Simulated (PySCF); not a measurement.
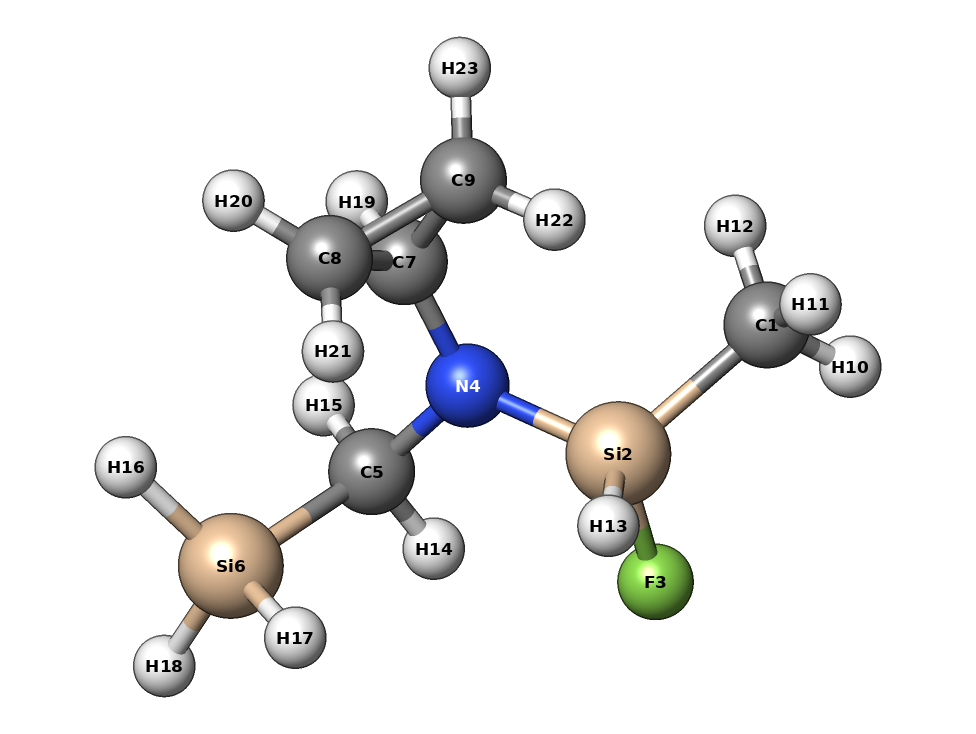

Every bond is drawn as one stick. Computed geometry: GFN2-xTB optimisation. No frequency run is at hand to confirm it as a minimum. Computed with PBE0/pcSseg-1 (PySCF 2.14.0).

List the Mayer bond orders of C1–Si2, Si2–F3, Si2–N4, N4–C5, N4–C7, C5–Si6, C7–C8, C7–C9, C8–C9 (bonds between heavy atoms, one of each equivalent set).

```csv
bond,Mayer order,length (Å)
C1–Si2,0.92,1.893
Si2–F3,0.90,1.619
Si2–N4,0.96,1.714
N4–C5,0.93,1.458
N4–C7,0.95,1.423
C5–Si6,0.92,1.910
C7–C8,0.94,1.506
C7–C9,1.00,1.494
C8–C9,0.96,1.500
```

The geometry is semi-empirical. Around Si such bond lengths and angles can be off by a tenth of an ångström or more and by several degrees, and values that hang on the shape move with them.

Timing: the PBE0/pcSseg-1 NMR shielding run behind this (23 atoms in its input) took 97 s of wall time on one thread of Arm Neoverse N1, with a peak memory of 1.1 GiB. The host was shared with other jobs.
